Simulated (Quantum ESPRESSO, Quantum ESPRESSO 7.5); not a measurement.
# blue phosphorene, 2 layers, AB stacking: a series in the field along the normal

Aim: how the results for blue phosphorene, 2 layers, AB stacking change with the field along the normal.

Calculated with Quantum ESPRESSO 7.5; plane-wave DFT, PBE, GBRV ultrasoft pseudopotentials (geometry by pw.x at PBE-D3(BJ), GBRV ultrasoft).

## (1) Set-up

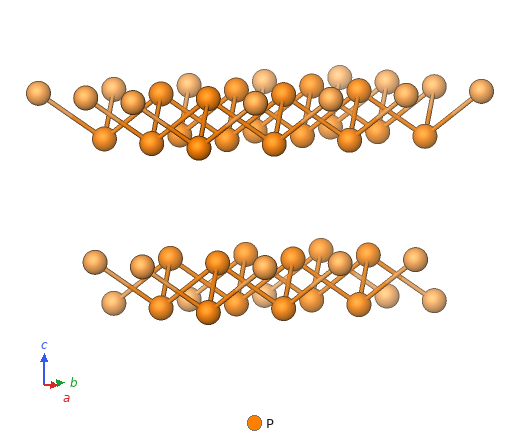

The cell as given, from the side, with the c axis up (phosphorus orange). 2×3×1 cells are drawn. Some periodic images of atoms are drawn too.

The cell holds 4 atoms: 4 P. Its edges and angles: a = 3.280 Å, b = 3.280 Å, c = 22.680 Å, α = 90.0°, β = 90.0°, γ = 120.0°. It derives from P. Vacuum lies along c.

Set-up: Cell and atoms are relaxed without a field with a D3(BJ) correction and then held. Sawtooth field with dipole correction, 17 Å of vacuum in the starting cell, Fermi-Dirac smearing of 0.002 Ry; bands along a path at each field.

Members -0.05, 0.1, -0.1, 0.2, -0.2, 0.3 and -0.3 took the same steps and show in the table alone.

## (2) Relaxing cell and ions of the reference

What the set-up leaves free in this member is relaxed.

The input, ref.relax.in:

```
&control
  prefix = 'ref.relax'
  outdir = './out'
  pseudo_dir = './pseudo'
  nstep = 80
  forc_conv_thr = 0.0004
  calculation = 'vc-relax'
  etot_conv_thr = 1e-06
/
&system
  ibrav = 0
  nat = 4
  ntyp = 1
  ecutwfc = 50
  ecutrho = 250
  vdw_corr = 'grimme-d3'
  dftd3_version = 4
  occupations = 'smearing'
  smearing = 'fd'
  degauss = 0.004
/
&electrons
  conv_thr = 1e-09
  mixing_beta = 0.4
  electron_maxstep = 120
  mixing_mode = 'plain'
/
&ions
/
&cell
  cell_dofree = '2Dxy'
  press_conv_thr = 0.3
/
ATOMIC_SPECIES
  P   30.9738  p_pbe_v1.5.uspp.F.UPF
CELL_PARAMETERS angstrom
  3.28000000000000 0.00000000000000 0.00000000000000
  -1.64000000000000 2.84056332441296 0.00000000000000
  0.00000000000000 0.00000000000000 22.68000000000000
ATOMIC_POSITIONS crystal
  P   0.666666666700 0.333333333300 0.374779541446
  P   0.333333333300 0.666666666700 0.429453262787
  P   0.000000000000 0.000000000000 0.570546737213
  P   0.666666666700 0.333333333300 0.625220458554
K_POINTS automatic
  12 12 1 0 0 0
```

The run is started by

```sh
OMP_NUM_THREADS=1 mpirun -n 4 pw.x -nk 4 -in ref.relax.in > ref.relax.out
```

Log:

```text
Program PWSCF v.7.5 starts
[citation notice left out]

     Parallel version (MPI & OpenMP), running on       4 processor cores
     Number of MPI processes:                 4
     Threads/MPI process:                     1

     MPI processes distributed on     1 nodes
[...]
Current dimensions of program PWSCF are:
     Max number of different atomic species (ntypx) = 10
     Max number of k-points (npk) =  40000
     Max angular momentum in pseudopotentials (lmaxx) =  4
     Message from routine setup:
     using ibrav=0 with symmetry is DISCOURAGED, use correct ibrav instead

     K-points division:     npool     =       4
     Subspace diagonalization in iterative solution of the eigenvalue problem:
     a serial algorithm will be used

     G-vector sticks info
     --------------------
     sticks:   dense  smooth     PW     G-vecs:    dense   smooth      PW
     Sum         661     517    163                95303    67885   11295

     Using Slab Decomposition

     bravais-lattice index     =            0
     lattice parameter (alat)  =       6.1983  a.u.
     unit-cell volume          =    1425.9949 (a.u.)^3
     number of atoms/cell      =            4
     number of atomic types    =            1
     number of electrons       =        20.00
     number of Kohn-Sham states=           14
     kinetic-energy cutoff     =      50.0000  Ry
     charge density cutoff     =     250.0000  Ry
     scf convergence threshold =      1.0E-09
     mixing beta               =       0.4000
     number of iterations used =            8  plain     mixing
     energy convergence thresh.=      1.0E-06
     force convergence thresh. =      4.0E-04
     press convergence thresh. =      3.0E-01
     Exchange-correlation=  SLA  PW   PBX  PBC
                           (   1   4   3   4   0   0   0)
     nstep                     =           80

     celldm(1)=   6.198302  celldm(2)=   0.000000  celldm(3)=   0.000000
     celldm(4)=   0.000000  celldm(5)=   0.000000  celldm(6)=   0.000000

     crystal axes: (cart. coord. in units of alat)
               a(1) = (   1.000000   0.000000   0.000000 )
               a(2) = (  -0.500000   0.866025   0.000000 )
               a(3) = (   0.000000   0.000000   6.914634 )

     reciprocal axes: (cart. coord. in units 2 pi/alat)
               b(1) = (  1.000000  0.577350 -0.000000 )
               b(2) = (  0.000000  1.154701  0.000000 )
               b(3) = (  0.000000 -0.000000  0.144621 )

     PseudoPot. # 1 for P  read from file:
     ./pseudo/p_pbe_v1.5.uspp.F.UPF
     Pseudo is Ultrasoft + core correction, Zval =  5.0
     Generated by new atomic code, or converted to UPF format
     Using radial grid of  903 points,  6 beta functions with:
                l(1) =   0
                l(2) =   0
                l(3) =   1
                l(4) =   1
                l(5) =   2
                l(6) =   2
     Q(r) pseudized with  8 coefficients,  rinner =    1.300   1.300   1.300
                                                       1.300   1.300

     atomic species   valence    mass     pseudopotential
     P                 5.00    30.97380     P ( 1.00)

     12 Sym. Ops., with inversion, found ( 6 have fractional translation)

   Cartesian axes

     site n.     atom                  positions (alat units)
         1        P      tau(   1) = (   0.5000000   0.2886751   2.5914634  )
         2        P      tau(   2) = (  -0.0000000   0.5773503   2.9695122  )
         3        P      tau(   3) = (   0.0000000   0.0000000   3.9451220  )
         4        P      tau(   4) = (   0.5000000   0.2886751   4.3231707  )

     --------------------------------------------
     DFT-D3 Dispersion Correction (3-body terms):
     --------------------------------------------
       Reference C6 values for interpolation:

         atom   Coordination number   C6
         P          0.000           383.38
         P          0.995           361.25
         P          2.010           351.11
         P          2.986           303.38

       Values used:

         atom   Coordination number  R0_AB[au]  C6      C8
         P          3.973            3.309    303.38  16807.04
         P          4.077            3.309    303.38  16807.03
         P          4.077            3.309    303.38  16807.03
         P          3.973            3.309    303.38  16807.04

         Molecular C6 ( Ry / a.u.^6 ) =      4854.04

     number of k points=    19  Fermi-Dirac smearing, width (Ry)=  0.0040
                       cart. coord. in units 2pi/alat
        k(    1) = (   0.0000000   0.0000000   0.0000000), wk =   0.0138889
        k(    2) = (   0.0000000   0.0962250   0.0000000), wk =   0.0833333
        k(    3) = (   0.0000000   0.1924501   0.0000000), wk =   0.0833333
        k(    4) = (   0.0000000   0.2886751   0.0000000), wk =   0.0833333
        k(    5) = (   0.0000000   0.3849002   0.0000000), wk =   0.0833333
        k(    6) = (   0.0000000   0.4811252   0.0000000), wk =   0.0833333
        k(    7) = (   0.0000000  -0.5773503   0.0000000), wk =   0.0416667
        k(    8) = (   0.0833333   0.1443376   0.0000000), wk =   0.0833333
        k(    9) = (   0.0833333   0.2405626   0.0000000), wk =   0.1666667
        k(   10) = (   0.0833333   0.3367877   0.0000000), wk =   0.1666667
[...]
k(   19) = (   0.3333333   0.5773503   0.0000000), wk =   0.0277778

     Dense  grid:    95303 G-vectors     FFT dimensions: (  36,  36, 216)

     Smooth grid:    67885 G-vectors     FFT dimensions: (  27,  27, 200)

     Estimated max dynamical RAM per process >     155.06 MB

     Estimated total dynamical RAM >     550.45 MB

     Initial potential from superposition of free atoms

     starting charge      19.9994, renormalised to      20.0000

     negative rho (up, down):  5.780E-05 0.000E+00
     Starting wfcs are   16 randomized atomic wfcs

     total cpu time spent up to now is        1.0 secs

     per-process dynamical memory:    77.7 Mb

     Self-consistent Calculation

     iteration #  1     ecut=    50.00 Ry     beta= 0.40
     Davidson diagonalization with overlap
     ethr =  1.00E-02,  avg # of iterations =  2.8

     Threshold (ethr) on eigenvalues was too large:
     Diagonalizing with lowered threshold

     Davidson diagonalization with overlap
     ethr =  2.95E-04,  avg # of iterations =  3.4

     negative rho (up, down):  5.661E-06 0.000E+00

     total cpu time spent up to now is        3.6 secs

     total energy              =     -62.13683417 Ry
     estimated scf accuracy    <       0.06034443 Ry

[...]
negative rho (up, down):  8.697E-05 0.000E+00

     total cpu time spent up to now is       35.1 secs

     total energy              =     -62.13618451 Ry
     estimated scf accuracy    <       0.00000060 Ry

[...]
iteration #  8     ecut=    50.00 Ry     beta= 0.40
[...]
negative rho (up, down):  8.663E-05 0.000E+00

[...]
End of self-consistent calculation

[...]
the Fermi energy is    -0.4683 ev

!    total energy              =     -62.13618458 Ry
     estimated scf accuracy    <          8.1E-12 Ry
     smearing contrib. (-TS)   =      -0.00000123 Ry
     internal energy E=F+TS    =     -62.13618335 Ry

     The total energy is F=E-TS. E is the sum of the following terms:
     one-electron contribution =    -435.70910091 Ry
     hartree contribution      =     221.94013940 Ry
     xc contribution           =     -23.57203868 Ry
     ewald contribution        =     175.28176604 Ry
     DFT-D3 Dispersion         =      -0.07694919 Ry

     convergence has been achieved in   8 iterations

     negative rho (up, down):  8.663E-05 0.000E+00

     Forces acting on atoms (cartesian axes, Ry/au):

     atom    1 type  1   force =    -0.00000000   -0.00000000   -0.00104264
     atom    2 type  1   force =     0.00000000   -0.00000000    0.00019990
     atom    3 type  1   force =     0.00000000    0.00000000   -0.00019990
     atom    4 type  1   force =    -0.00000000    0.00000000    0.00104264

     Total force =     0.001501     Total SCF correction =     0.000008

     Computing stress (Cartesian axis) and pressure

     negative rho (up, down):  8.663E-05 0.000E+00
          total   stress  (Ry/bohr**3)                   (kbar)     P=       -1.59
  -0.00001956  -0.00000000   0.00000000           -2.88       -0.00        0.00
  -0.00000000  -0.00001956   0.00000000           -0.00       -2.88        0.00
   0.00000000   0.00000000   0.00000680            0.00        0.00        1.00

     Energy error            =      5.3E-05 Ry
     Gradient error          =      1.0E-03 Ry/Bohr
     Cell gradient error     =      2.9E+00 kbar

     number of scf cycles    =   3
     number of bfgs steps    =   2

     enthalpy           old  =     -62.1361313703 Ry
     enthalpy           new  =     -62.1361845772 Ry

     CASE: enthalpy          _new < enthalpy          _old

     new trust radius        =       0.0094465670 bohr
     new conv_thr            =            2.6E-11 Ry

     new unit-cell volume =   1417.89904 a.u.^3 (   210.11096 Ang^3 )
     density =      0.97916 g/cm^3

CELL_PARAMETERS (angstrom)
   3.270675916   0.000000000   0.000000000
  -1.635337958   2.832488430   0.000000000
   0.000000000   0.000000000  22.680000000

ATOMIC_POSITIONS (crystal)
P                0.6666666667        0.3333333333        0.3748273310
P                0.3333333333        0.6666666667        0.4293194245
P                0.0000000000        0.0000000000        0.5706805755
P                0.6666666667        0.3333333333        0.6251726690

[...]
NEW-OLD atomic charge density approx. for the potential
     New effective cutoffs (rho, wfc):  251.29   50.27

     negative rho (up, down):  8.781E-05 0.000E+00

     total cpu time spent up to now is       47.4 secs

     per-process dynamical memory:    86.0 Mb

[...]
!    total energy              =     -62.13624193 Ry
[...]
Total force =     0.003002     Total SCF correction =     0.000008
[...]
number of bfgs steps    =   3
[...]
new trust radius        =       0.0141698505 bohr
[...]
!    total energy              =     -62.13629258 Ry
[...]
Total force =     0.003519     Total SCF correction =     0.000002
[...]
number of bfgs steps    =   4
[...]
new trust radius        =       0.0071882709 bohr
[...]
!    total energy              =     -62.13630624 Ry
[...]
Total force =     0.002306     Total SCF correction =     0.000002
[...]
number of bfgs steps    =   5
[...]
new trust radius        =       0.0023202436 bohr
[...]
!    total energy              =     -62.13631083 Ry
[...]
Total force =     0.001256     Total SCF correction =     0.000011
[...]
number of bfgs steps    =   6
[...]
new trust radius        =       0.0022767866 bohr
[...]
!    total energy              =     -62.13631385 Ry
[...]
Total force =     0.001327     Total SCF correction =     0.000002
[...]
number of bfgs steps    =   7
[...]
new trust radius        =       0.0031269317 bohr
[...]
!    total energy              =     -62.13631768 Ry
[...]
Total force =     0.002029     Total SCF correction =     0.000010
[...]
number of bfgs steps    =   8
[...]
new trust radius        =       0.0034396249 bohr
[...]
!    total energy              =     -62.13634156 Ry
[...]
Total force =     0.003643     Total SCF correction =     0.000017
[...]
number of bfgs steps    =  11
[...]
new trust radius        =       0.0116087339 bohr
[...]
!    total energy              =     -62.13635884 Ry
[...]
Total force =     0.004147     Total SCF correction =     0.000022
[...]
number of bfgs steps    =  12
[...]
new trust radius        =       0.0174131008 bohr
[...]
Self-consistent Calculation

     iteration #  1     ecut=    50.00 Ry     beta= 0.40
     Davidson diagonalization with overlap
     ethr =  1.00E-06,  avg # of iterations =  6.0

     Threshold (ethr) on eigenvalues was too large:
     Diagonalizing with lowered threshold

     Davidson diagonalization with overlap
     ethr =  8.07E-08,  avg # of iterations =  4.7

     negative rho (up, down):  9.020E-05 0.000E+00

     total cpu time spent up to now is      187.4 secs

     total energy              =     -62.13637911 Ry
     estimated scf accuracy    <       0.00001730 Ry

[...]
iteration #  9     ecut=    50.00 Ry     beta= 0.40
[...]
negative rho (up, down):  9.085E-05 0.000E+00

[...]
End of self-consistent calculation

          k = 0.0000 0.0000 0.0000 (  8407 PWs)   bands (ev):

   -15.9113 -15.8269  -8.5499  -7.7793  -2.8125  -1.7283  -1.7283  -1.7237
    -1.7237  -1.1722   2.2441   2.2441   2.2511   2.3425

          k =-0.0000 0.0968 0.0000 (  8434 PWs)   bands (ev):

   -15.7976 -15.7136  -8.4643  -7.7074  -2.7791  -2.6228  -2.5790  -1.9942
    -1.9664  -1.1220   1.9397   2.0519   2.5623   2.6846

          k =-0.0000 0.1936 0.0000 (  8440 PWs)   bands (ev):

   -15.4588 -15.3759  -8.2403  -7.5457  -4.2940  -4.1989  -2.5488  -2.5062
    -2.5053  -1.0562   1.2928   1.3583   3.1820   3.3470

          k =-0.0000 0.2904 0.0000 (  8496 PWs)   bands (ev):

   -14.9029 -14.8224  -8.0941  -7.6406  -5.7478  -5.4279  -3.1149  -3.0655
    -2.2533  -1.1785   0.6052   0.7571   3.1173   3.5640

          k =-0.0000 0.3871 0.0000 (  8536 PWs)   bands (ev):

   -14.1513 -14.0756  -8.7704  -8.6226  -6.1002  -5.4941  -3.5651  -3.5123
    -2.3076  -1.6566   0.0997   0.5811   2.0786   2.9331

          k =-0.0000 0.4839 0.0000 (  8520 PWs)   bands (ev):

   -13.2774 -13.2160  -9.9982  -9.8952  -5.5335  -4.9911  -3.8485  -3.7942
    -2.9674  -2.2793   0.1189   0.5259   1.4268   2.5591

[...]
-13.8284 -13.7
[key lines of the parts left out:]
total energy              =     -62.13638324 Ry
the Fermi energy is    -0.4480 ev
```

It took 5.3 min on 4 MPI ranks of Arm Neoverse V1, shared host; peak memory 0.77 GiB; 21 min of CPU time.

The steps of the relaxation:

```csv
step,energy less that of the first step (eV),largest force (eV/Å),volume (Å³)
1,0.0000,0.0735,211.31
2,-0.0010,0.0226,210.99
3,-0.0017,0.0268,210.64
4,-0.0025,0.0485,210.11
5,-0.0032,0.0566,209.32
6,-0.0034,0.0403,208.92
7,-0.0035,0.0215,208.83
8,-0.0035,0.0234,208.83
9,-0.0036,0.0361,208.86
10,-0.0036,0.0440,208.88
11,-0.0037,0.0512,208.89
12,-0.0039,0.0579,208.90
13,-0.0041,0.0637,208.89
14,-0.0044,0.0675,208.86
15,-0.0049,0.0672,208.80
16,-0.0053,0.0573,208.68
17,-0.0055,0.0347,208.54
18,-0.0056,0.0203,208.50
19,-0.0056,0.0016,208.45
20,-0.0056,0.0004,208.44
21,-0.0056,0.0004,208.44
```

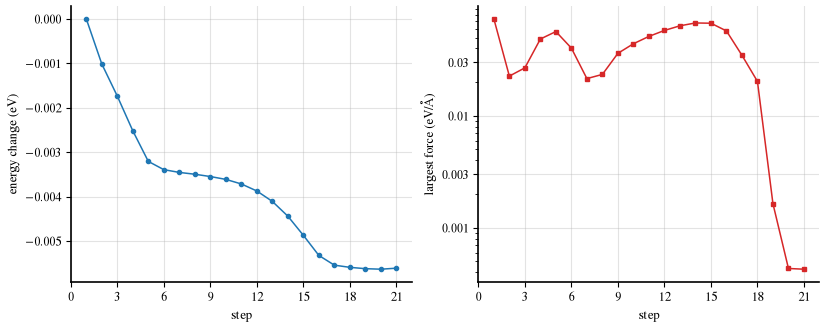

Energy and largest force along the relaxation.

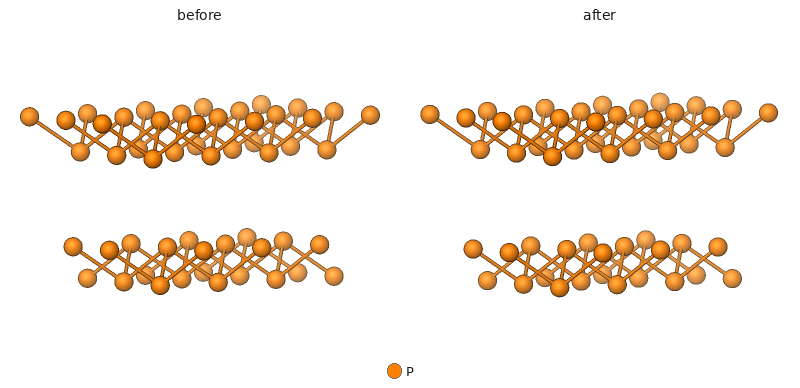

Before and after, at one scale.

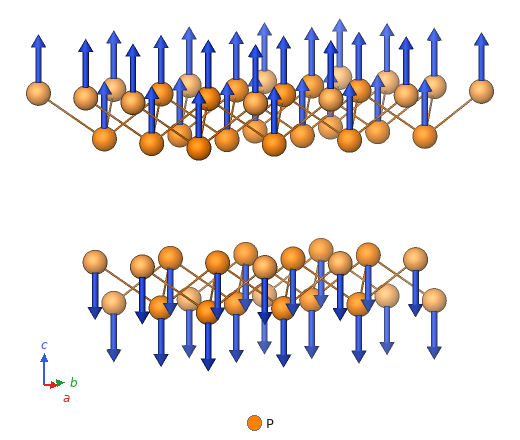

Displacements in the relaxation, exaggerated, measured against the changing cell; the longest in the cell stands for 0.08 Å. 2×3×1 cells are drawn. Some periodic images of atoms are drawn too.

```csv
cell as run,before,after,change
a (Å),3.280,3.258,-0.7 %
b (Å),3.280,3.258,-0.7 %
```

The atoms that moved most (Å, along periodic axes as changes of fractional coordinates times the final cell, across vacuum about the mean position):

```csv
atom,dx,dy,dz,length
P1,0.000,0.000,-0.081,0.081
P4,0.000,0.000,0.081,0.081
P3,0.000,0.000,0.079,0.079
P2,0.000,0.000,-0.079,0.079
```

The relaxed structure:

```xyz
4
Lattice="3.2576 0.0000 0.0000 -1.6288 2.8212 0.0000 0.0000 0.0000 22.6800" Properties=species:S:1:pos:R:3
P     1.6288    0.9404    8.4189
P     0.0000    1.8808    9.6613
P     0.0000    0.0000   13.0187
P     1.6288    0.9404   14.2611
```

 The last row is no step: it is a fresh SCF in the final cell with a new plane-wave basis, +0 meV from the row before.

Read from the output:

- free energy: -845.4097 eV
- Fermi energy: -0.4759 eV

(Continued in part 2 of 4.)

[Logs are printed without paths, hosts, clocks, repeated set-up lines and the standing remarks that a program may print on its own settings, such as how far it seeks lower states.]

[Hosts, paths, dates, database ids (printed as entryN), source tags and the programs' standing remarks are cut or masked in the printed files.]

[Maps of the electrostatic potential energy from the unnamed code leave out the sawtooth potential of an applied field or a dipole correction, so their vacuum need not be flat; planar profiles and work functions include it.]
